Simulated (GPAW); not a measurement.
## A B chain with a Cl atom on top of one atom: converging a transmission

How do the numerical settings move the conductance of a B chain with a Cl atom on top of one atom?

Main program and level: GPAW 26.7.0; GPAW LCAO, PAW setups; Landauer transmission from Green's functions with principal layers (ASE), zero bias.

## (1) Set-up

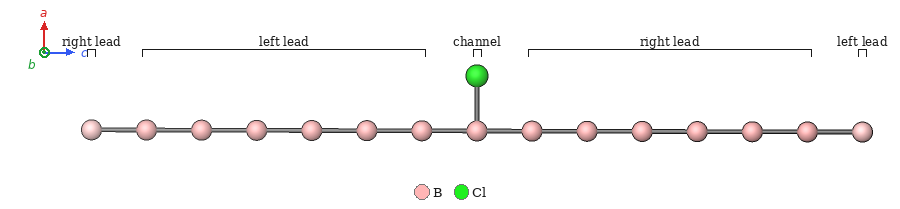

Start, viewed from the side, with the c axis across the page; boron pink, chlorine green. Some periodic images of atoms are drawn too.

The cell holds 14 atoms: 13 B and 1 Cl. Its edges and angles: a = 9.000 Å, b = 9.000 Å, c = 20.150 Å, α = 90.0°, β = 90.0°, γ = 90.0°. Regions: left lead, 6 atoms (6 B); channel, 2 atoms (1 B and 1 Cl); right lead, 6 atoms (6 B). Vacuum lies along a and b. The structure is stacked along c, and the current runs across the ab planes.

## (2) Base settings

All settings start at ordinary values; they are then varied in turn, with meshes following the cell where its length changes.

Contents of run.py:

```python
import json
import numpy as np
from ase import Atoms
from ase.transport.calculators import TransportCalculator
from gpaw import GPAW, FermiDirac
from gpaw.lcao.tools import get_lcao_hamiltonian
from scipy.linalg import eigh

# The junction with lead layers at both ends, along the third cell vector
device = Atoms(
    ['B', 'B', 'B', 'B', 'B', 'B', 'B', 'Cl', 'B', 'B', 'B', 'B', 'B', 'B'],
    positions=[
        [4.50000, 4.50000, 0.77500],
        [4.50000, 4.50000, 2.32500],
        [4.50000, 4.50000, 3.87500],
        [4.50000, 4.50000, 5.42500],
        [4.50000, 4.50000, 6.97500],
        [4.50000, 4.50000, 8.52500],
        [4.50000, 4.50000, 10.07500],
        [6.04420, 4.50000, 10.07500],
        [4.50000, 4.50000, 11.62500],
        [4.50000, 4.50000, 13.17500],
        [4.50000, 4.50000, 14.72500],
        [4.50000, 4.50000, 16.27500],
        [4.50000, 4.50000, 17.82500],
        [4.50000, 4.50000, 19.37500]],
    cell=[[9.0, 0.0, 0.0], [0.0, 9.0, 0.0], [0.0, 0.0, 20.15]],
    pbc=True)

# One principal layer of the lead: the first 4 atoms of the device
lead = Atoms(
    ['B', 'B', 'B', 'B'],
    positions=[
        [4.50000, 4.50000, 0.77500],
        [4.50000, 4.50000, 2.32500],
        [4.50000, 4.50000, 3.87500],
        [4.50000, 4.50000, 5.42500]],
    cell=[[9.0, 0.0, 0.0], [0.0, 9.0, 0.0], [0.0, 0.0, 6.2]],
    pbc=True)

settings = dict(mode='lcao', basis='dzp', xc='LDA', h=0.2,
                occupations=FermiDirac(0.1), maxiter=250,
                mixer=dict(beta=0.1, nmaxold=8, weight=100.0),
                convergence=dict(density=0.0001))
energies = np.arange(-3, 3 + 1e-9, 0.075)
eta = 0.0001
n1, n2 = 1, 1
# k and -k transmit alike, so half of the mesh across the current serves
mesh = [(i, j) for i in range(n1) for j in range(n2) if (i, j) <= (-i % n1, -j % n2)]
weights = np.array([1 if (i, j) == (-i % n1, -j % n2) else 2 for i, j in mesh]) / (n1 * n2)

# [... helper functions left out ...]
fermi_lead = ground_state(lead, (1, 1, 18), 'lead.txt')
fermi_device = ground_state(device, (1, 1, 4), 'device.txt')
# [... loop over the mesh left out, but for ...]
        # Shift the lead onto the potential of the device's first layer
        shift = ((H[:, 0, 0] - H0[:, 0, 0]) / S0[0, 0]).real.mean()
# [...]
kT = 8.617333e-5 * 200
bias = [0.1, 0.2, 0.5, 1.0, 1.5, 2.0]
# [... integrals and printing left out ...]
```

The run is started by

```sh
OMP_NUM_THREADS=1 OPENBLAS_NUM_THREADS=1 python run.py
```

What it wrote:

```text
basis functions: device 182, principal layer 52
Fermi level: lead -5.0891 eV, device -4.7194 eV; lead shifted by 0.0292 eV
largest coupling past the next layer 9.53e-05 eV, largest misfit of the first layer 0.080 eV
  E-E_F (eV)   T (one spin)  [channel counts left out]
    -3.000    4.4921e-01
    -2.925    3.9187e-01
    -2.850    3.4636e-01
    -2.775    3.0972e-01
    -2.700    2.7961e-01
    -2.625    2.5436e-01
    -2.550    2.3278e-01
    -2.475    2.1301e-01
    -2.400    1.8646e-01
    -2.325    6.2473e-02
    -2.250    4.5630e-08
    -2.175    2.9958e-10
    -2.100    2.0847e-11
    -2.025    3.5280e-12
    -1.950    1.3139e-12
    -1.875    8.9420e-13
[...]
2.475    1.1054e+00
     2.550    1.1099e+00
     2.625    1.1141e+00
     2.700    1.1179e+00
     2.775    1.1215e+00
     2.850    1.1246e+00
     2.925    1.1276e+00
     3.000    1.1303e+00
conductance at 200 K: 0.70721 G0 a cell; thermopower -1.094 uV/K
current from the zero-bias T(E) at 0.1 V: 5.4762 uA
current from the zero-bias T(E) at 0.2 V: 10.934 uA
current from the zero-bias T(E) at 0.5 V: 27 uA
current from the zero-bias T(E) at 1.0 V: 51.371 uA
current from the zero-bias T(E) at 1.5 V: 71.425 uA
current from the zero-bias T(E) at 2.0 V: 89.052 uA
```

Wall time 26 s (1 thread of Arm Neoverse V2, shared host); peak memory 0.66 GiB.

This step gave:

- conductance: 0.7072 G₀
- largest coupling past the next principal layer: 9.53e-5 eV
- largest misfit of the first principal layer: 0.08036 eV
- shift that aligns the lead: 0.02917 eV
- basis functions of the junction: 182
- basis functions of a principal layer: 52
- transmission at the Fermi level (one spin): 0.7081

One spin. Transmission, zone mean against energy, zero at the Fermi level:

| energy (eV) | transmission, zone mean |
| --- | --- |
| -3.000 | 0.449 |
| -2.475 | 0.213 |
| -2.025 | 3.5e-12 |
| -1.500 | 0 |
| -0.975 | 2.5e-10 |
| -0.525 | 0.365 |
| 0.000 | 0.708 |
| 0.525 | 0.753 |
| 0.975 | 0.856 |
| 1.500 | 0.990 |
| 2.025 | 1.07 |
| 2.475 | 1.11 |
| 3.000 | 1.13 |

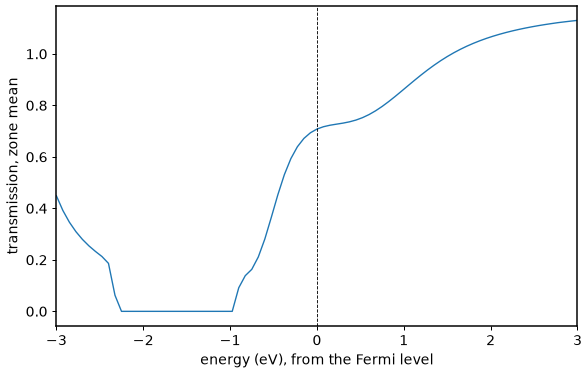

Transmission, zone mean, plotted against energy.

Not self-consistent under bias; the bias window is split evenly. The current through one cell, from the zero-bias transmission by bias:

| bias (V) | current through one cell, from the zero-bias transmission (μA) |
| --- | --- |
| 0.100 | 5.48 |
| 0.200 | 10.9 |
| 0.500 | 27.0 |
| 1.000 | 51.4 |
| 1.500 | 71.4 |
| 2.000 | 89.1 |

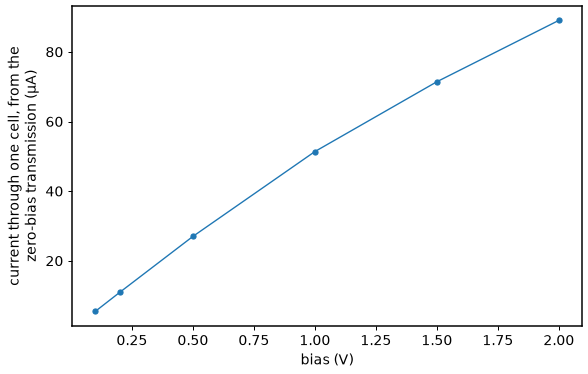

Current through one cell, from the zero-bias transmission against bias.

Couplings past the next layer reach 9.5e-5 eV, small enough to drop; the matrix elements of the cell's first layer differ from the bulk lead's by up to 0.080 eV. That layer keeps its own values in the calculation, and only beyond it is the lead taken as perfect. The Fermi levels of lead and junction count from different zeros of potential, one for each periodic cell; with both set to zero, the small remaining shift is what aligns them. By hand: G = 0.7072 × 77.48 μS = 54.8 μS, a resistance of 18.2 kΩ; at 0.1 V a linear junction would pass 5.48 μA, and the integral over the bias window gives 5.48 μA.

## (3) Grid spacing: h = 0.3

The real-space grid carries density and potential; a coarse one breaks translation symmetry along the lead and scatters electrons that should pass.

run.py, as its differences from that of step 2:

```diff
@@ -40,3 +40,3 @@
 
-settings = dict(mode='lcao', basis='dzp', xc='LDA', h=0.2,
+settings = dict(mode='lcao', basis='dzp', xc='LDA', h=0.3,
                 occupations=FermiDirac(0.1), maxiter=250,
```

What it wrote:

```text
basis functions: device 182, principal layer 52
Fermi level: lead -5.1035 eV, device -4.7298 eV; lead shifted by 0.0310 eV
largest coupling past the next layer 1.02e-04 eV, largest misfit of the first layer 0.081 eV
  E-E_F (eV)   T (one spin)  [channel counts left out]
    -3.000    4.9812e-01
    -2.925    4.3800e-01
    -2.850    3.8605e-01
    -2.775    3.4054e-01
    -2.700    3.0064e-01
    -2.625    2.6633e-01
    -2.550    2.3821e-01
    -2.475    2.1702e-01
    -2.400    2.0255e-01
    -2.325    1.7744e-01
    -2.250    2.6631e-06
    -2.175    9.2129e-10
    -2.100    4.2672e-11
    -2.025    5.5940e-12
    -1.950    1.5986e-12
    -1.875    9.1654e-13
[...]
2.475    1.1027e+00
     2.550    1.1072e+00
     2.625    1.1113e+00
     2.700    1.1152e+00
     2.775    1.1189e+00
     2.850    1.1219e+00
     2.925    1.1248e+00
     3.000    1.1275e+00
conductance at 200 K: 0.70165 G0 a cell; thermopower -1.087 uV/K
current from the zero-bias T(E) at 0.1 V: 5.4332 uA
current from the zero-bias T(E) at 0.2 V: 10.848 uA
current from the zero-bias T(E) at 0.5 V: 26.793 uA
current from the zero-bias T(E) at 1.0 V: 50.994 uA
current from the zero-bias T(E) at 1.5 V: 70.916 uA
current from the zero-bias T(E) at 2.0 V: 87.91 uA
```

Run time: 11 s. Hardware: 1 thread; peak memory 0.29 GiB.

This step gave:

- conductance: 0.7016 G₀
- largest coupling past the next principal layer: 1.02e-4 eV
- largest misfit of the first principal layer: 0.08139 eV
- shift that aligns the lead: 0.03104 eV
- transmission at the Fermi level (one spin): 0.7025

One spin. The transmission, zone mean by energy, zero at the Fermi level:

| energy (eV) | transmission, zone mean |
| --- | --- |
| -3.000 | 0.498 |
| -2.475 | 0.217 |
| -2.025 | 5.6e-12 |
| -1.500 | 0 |
| -0.975 | 2.3e-10 |
| -0.525 | 0.362 |
| 0.000 | 0.703 |
| 0.525 | 0.748 |
| 0.975 | 0.853 |
| 1.500 | 0.987 |
| 2.025 | 1.07 |
| 2.475 | 1.10 |
| 3.000 | 1.13 |

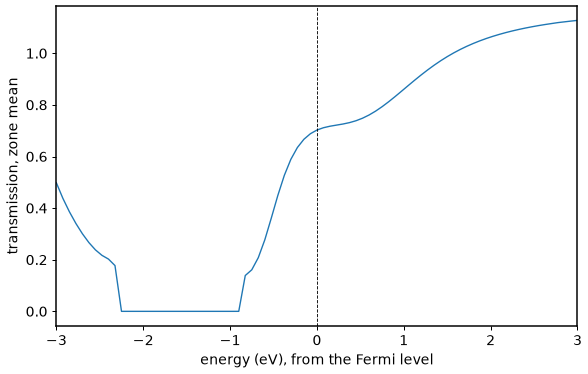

Transmission, zone mean against energy.

Not self-consistent under bias; the bias window is split evenly. Current through one cell, from the zero-bias transmission against bias:

| bias (V) | current through one cell, from the zero-bias transmission (μA) |
| --- | --- |
| 0.100 | 5.43 |
| 0.200 | 10.8 |
| 0.500 | 26.8 |
| 1.000 | 51.0 |
| 1.500 | 70.9 |
| 2.000 | 87.9 |

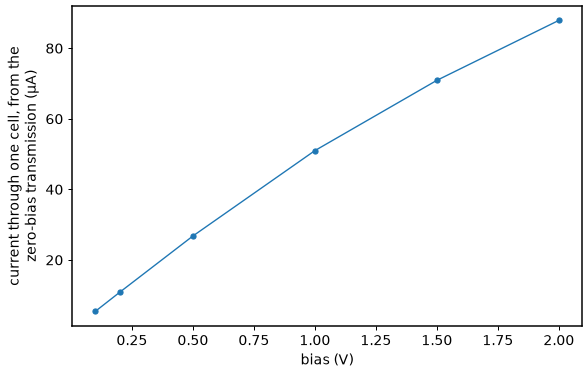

Current through one cell, from the zero-bias transmission against bias.

The conductance, 0.702 G₀, lies 0.8 % below that of the base run.

## (4) Varying the grid spacing

run.py, as its differences from that of step 3:

```diff
@@ -40,3 +40,3 @@
 
-settings = dict(mode='lcao', basis='dzp', xc='LDA', h=0.3,
+settings = dict(mode='lcao', basis='dzp', xc='LDA', h=0.26,
                 occupations=FermiDirac(0.1), maxiter=250,
```

What it wrote:

```text
basis functions: device 182, principal layer 52
Fermi level: lead -5.0867 eV, device -4.7168 eV; lead shifted by 0.0293 eV
largest coupling past the next layer 9.43e-05 eV, largest misfit of the first layer 0.080 eV
  E-E_F (eV)   T (one spin)  [channel counts left out]
    -3.000    4.4917e-01
    -2.925    3.9019e-01
    -2.850    3.4302e-01
    -2.775    3.0501e-01
    -2.700    2.7401e-01
    -2.625    2.4846e-01
    -2.550    2.2716e-01
    -2.475    2.0829e-01
    -2.400    1.8332e-01
    -2.325    5.8113e-02
    -2.250    3.6667e-08
    -2.175    2.7483e-10
    -2.100    1.9649e-11
    -2.025    3.3865e-12
    -1.950    1.2818e-12
    -1.875    8.7952e-13
[...]
2.475    1.1053e+00
     2.550    1.1097e+00
     2.625    1.1139e+00
     2.700    1.1177e+00
     2.775    1.1216e+00
     2.850    1.1245e+00
     2.925    1.1274e+00
     3.000    1.1302e+00
conductance at 200 K: 0.70687 G0 a cell; thermopower -1.09 uV/K
current from the zero-bias T(E) at 0.1 V: 5.4735 uA
current from the zero-bias T(E) at 0.2 V: 10.929 uA
current from the zero-bias T(E) at 0.5 V: 26.988 uA
current from the zero-bias T(E) at 1.0 V: 51.351 uA
current from the zero-bias T(E) at 1.5 V: 71.399 uA
current from the zero-bias T(E) at 2.0 V: 89.06 uA
```

The job ended after 16 s (1 thread; peak memory 0.4 GiB).

Numbers from this step:

* conductance: 0.7069 G₀
* largest coupling past the next principal layer: 9.43e-5 eV
* largest misfit of the first principal layer: 0.08037 eV
* shift that aligns the lead: 0.02933 eV
* transmission at the Fermi level (one spin): 0.7078

One spin. Table of transmission, zone mean by energy, zero at the Fermi level:

| energy (eV) | transmission, zone mean |
| --- | --- |
| -3.0000 | 0.449 |
| -2.7750 | 0.305 |
| -2.4750 | 0.208 |
| -2.2500 | 3.7e-8 |
| -2.0250 | 3.4e-12 |
| -1.7250 | 0 |
| -1.5000 | 0 |
| -1.2750 | 0 |
| -0.9750 | 2.5e-10 |
| -0.7500 | 0.163 |
| -0.5250 | 0.366 |
| -0.2250 | 0.639 |
| 0.0000 | 0.708 |
| 0.2250 | 0.727 |
| 0.5250 | 0.752 |
| 0.7500 | 0.796 |
| 0.9750 | 0.855 |
| 1.2750 | 0.938 |
| 1.5000 | 0.990 |
| 1.7250 | 1.03 |
| 2.0250 | 1.07 |
| 2.2500 | 1.09 |
| 2.4750 | 1.11 |
| 2.7750 | 1.12 |
| 3.0000 | 1.13 |

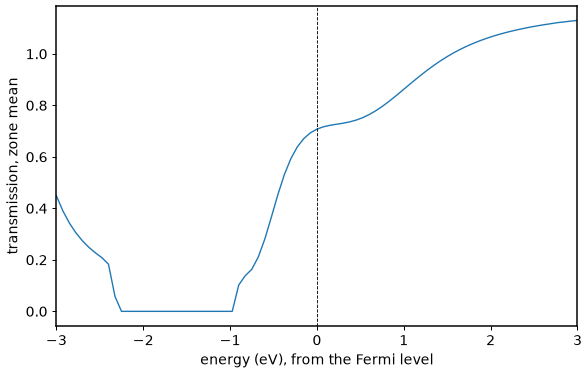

Transmission, zone mean, plotted against energy.

Not self-consistent under bias; the bias window is split evenly. Current through one cell, from the zero-bias transmission against bias:

```csv
bias (V),"current through one cell, from the zero-bias transmission (μA)"
0.100,5.47
0.200,10.9
0.500,27.0
1.000,51.4
1.500,71.4
2.000,89.1
```

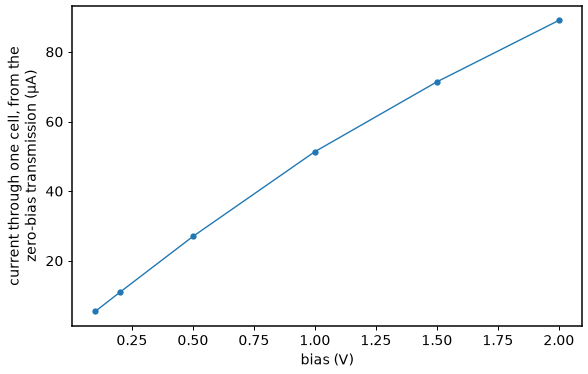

Current through one cell, from the zero-bias transmission, plotted against bias.

The conductance equals that of the base run to 0.2 %.

## (5) Grid spacing: h = 0.22

run.py, as its differences from that of step 4:

```diff
@@ -40,3 +40,3 @@
 
-settings = dict(mode='lcao', basis='dzp', xc='LDA', h=0.26,
+settings = dict(mode='lcao', basis='dzp', xc='LDA', h=0.22,
                 occupations=FermiDirac(0.1), maxiter=250,
```

What it wrote:

```text
basis functions: device 182, principal layer 52
Fermi level: lead -5.0899 eV, device -4.7192 eV; lead shifted by 0.0292 eV
largest coupling past the next layer 9.32e-05 eV, largest misfit of the first layer 0.080 eV
  E-E_F (eV)   T (one spin)  [channel counts left out]
    -3.000    4.4980e-01
    -2.925    3.9226e-01
    -2.850    3.4662e-01
[...]
2.925    1.1275e+00
     3.000    1.1302e+00
conductance at 200 K: 0.70685 G0 a cell; thermopower -1.091 uV/K
current from the zero-bias T(E) at 0.1 V: 5.4734 uA
current from the zero-bias T(E) at 0.2 V: 10.928 uA
current from the zero-bias T(E) at 0.5 V: 26.987 uA
current from the zero-bias T(E) at 1.0 V: 51.348 uA
current from the zero-bias T(E) at 1.5 V: 71.393 uA
current from the zero-bias T(E) at 2.0 V: 89.031 uA
```

Wall time 21 s (1 thread); peak memory 0.53 GiB.

The conductance equals that of the base run to 0.2 %.

## (6) Varying the grid spacing

run.py, as its differences from that of step 5:

```diff
@@ -40,3 +40,3 @@
 
-settings = dict(mode='lcao', basis='dzp', xc='LDA', h=0.22,
+settings = dict(mode='lcao', basis='dzp', xc='LDA', h=0.16,
                 occupations=FermiDirac(0.1), maxiter=250,
```

What it wrote:

```text
basis functions: device 182, principal layer 52
Fermi level: lead -5.0894 eV, device -4.7198 eV; lead shifted by 0.0293 eV
largest coupling past the next layer 9.74e-05 eV, largest misfit of the first layer 0.080 eV
  E-E_F (eV)   T (one spin)  [channel counts left out]
    -3.000    4.4995e-01
    -2.925    3.9192e-01
    -2.850    3.4594e-01
[...]
2.925    1.1278e+00
     3.000    1.1305e+00
conductance at 200 K: 0.70737 G0 a cell; thermopower -1.091 uV/K
current from the zero-bias T(E) at 0.1 V: 5.4774 uA
current from the zero-bias T(E) at 0.2 V: 10.937 uA
current from the zero-bias T(E) at 0.5 V: 27.006 uA
current from the zero-bias T(E) at 1.0 V: 51.381 uA
current from the zero-bias T(E) at 1.5 V: 71.437 uA
current from the zero-bias T(E) at 2.0 V: 89.044 uA
```

Run time: 48 s. Hardware: 1 thread; peak memory 1.2 GiB.

The conductance equals that of the base run to 0.2 %.

## (7) Grid spacing: h = 0.14

run.py, as its differences from that of step 6:

```diff
@@ -40,3 +40,3 @@
 
-settings = dict(mode='lcao', basis='dzp', xc='LDA', h=0.16,
+settings = dict(mode='lcao', basis='dzp', xc='LDA', h=0.14,
                 occupations=FermiDirac(0.1), maxiter=250,
```

What it wrote:

```text
basis functions: device 182, principal layer 52
Fermi level: lead -5.0893 eV, device -4.7197 eV; lead shifted by 0.0292 eV
largest coupling past the next layer 9.55e-05 eV, largest misfit of the first layer 0.080 eV
  E-E_F (eV)   T (one spin)  [channel counts left out]
    -3.000    4.5016e-01
    -2.925    3.9195e-01
    -2.850    3.4566e-01
[...]
2.925    1.1277e+00
     3.000    1.1304e+00
conductance at 200 K: 0.70735 G0 a cell; thermopower -1.092 uV/K
current from the zero-bias T(E) at 0.1 V: 5.4773 uA
current from the zero-bias T(E) at 0.2 V: 10.936 uA
current from the zero-bias T(E) at 0.5 V: 27.006 uA
current from the zero-bias T(E) at 1.0 V: 51.381 uA
current from the zero-bias T(E) at 1.5 V: 71.436 uA
current from the zero-bias T(E) at 2.0 V: 89.054 uA
```

It took 71 s on 1 thread; peak memory 1.7 GiB.

One spin. The transmission, zone mean by energy, zero at the Fermi level:

```
energy (eV)  transmission, zone mean
     -3.000                    0.450
     -2.475                    0.212
     -2.025                  3.6e-12
     -1.500                        0
     -0.975                  2.5e-10
     -0.525                    0.365
      0.000                    0.708
      0.525                    0.753
      0.975                    0.856
      1.500                    0.990
      2.025                     1.07
      2.475                     1.11
      3.000                     1.13
```

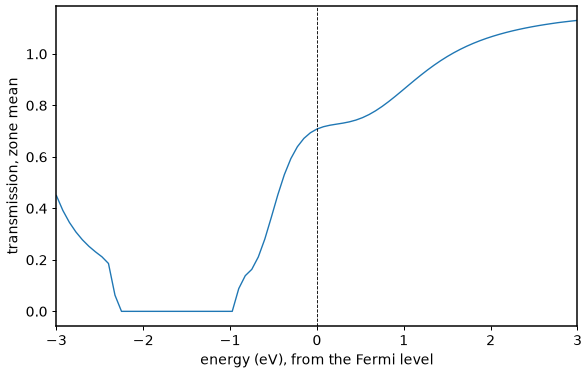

Transmission, zone mean, plotted against energy.

The conductance equals that of the base run to 0.2 %.

## (8) Convergence in the grid spacing

The runs and the base run on one axis.

This step: convergence of the conductance (GPAW 26.7.0).

The conductance by grid spacing:

| grid spacing (Å) | conductance (G₀) |
| --- | --- |
| 0.1400 | 0.707 |
| 0.1600 | 0.707 |
| 0.2000 | 0.707 |
| 0.2200 | 0.707 |
| 0.2600 | 0.707 |
| 0.3000 | 0.702 |

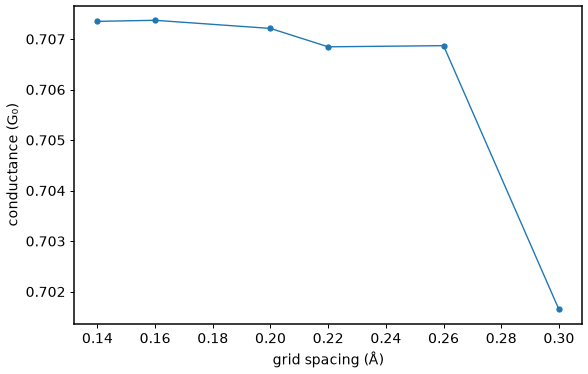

Conductance against grid spacing.

[end of part 1 of 4]

[Logs are printed without paths, hosts, clocks, repeated set-up lines and the standing remarks that a program may print on its own settings, such as how far it seeks lower states.]

[Hosts, paths, dates, database ids (printed as entryN), source tags and the programs' standing remarks are cut or masked in the printed files.]
